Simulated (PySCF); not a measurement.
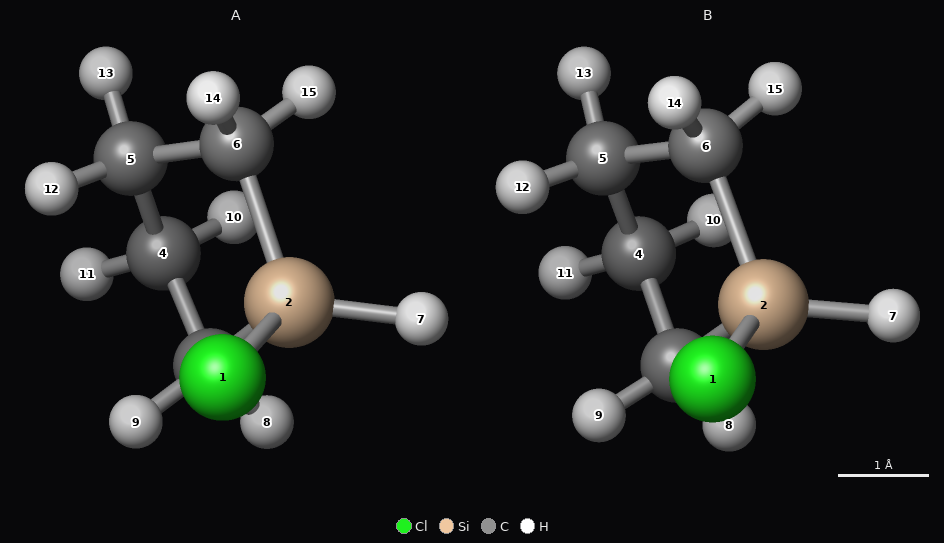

Two geometries of C4H9ClSi, drawn at one scale. One is the start of a relaxation, the other its converged end. Style: ball-and-stick. Shown from a free direction.

Theory: PBE0-D3(BJ)/def2-SVP geometry optimisation, gas phase (PySCF 2.14.0, density-fitted response routines). 

Which of the two is the end point?

Structure A is the relaxed one. The start comes from GFN2-xTB. The largest move after the best rigid fit is that of the Cl atom, 0.20 Å. Largest moves by element: Cl 0.20 Å, H 0.13 Å, C 0.07 Å, Si 0.04 Å. Among the contacts that change: Cl–Si 2.023 → 2.082 Å, H–Si 1.462 → 1.491 Å, C–Si 1.907 → 1.884 Å, C–H 1.091 → 1.102 Å. Bond angles that change, for instance: Si–C–H 111.0° → 108.1°, C–C–H 110.9° → 113.6°, C–Si–C 93.8° → 96.3°. The energy falls by 9.46 kJ/mol in 12 geometry steps. The largest force component goes from 1.5 to 0.019 eV/Å. The forces were under the threshold at step 3 (counted from 0), but the run went on from there. The run took about 60 core-seconds on a shared host.
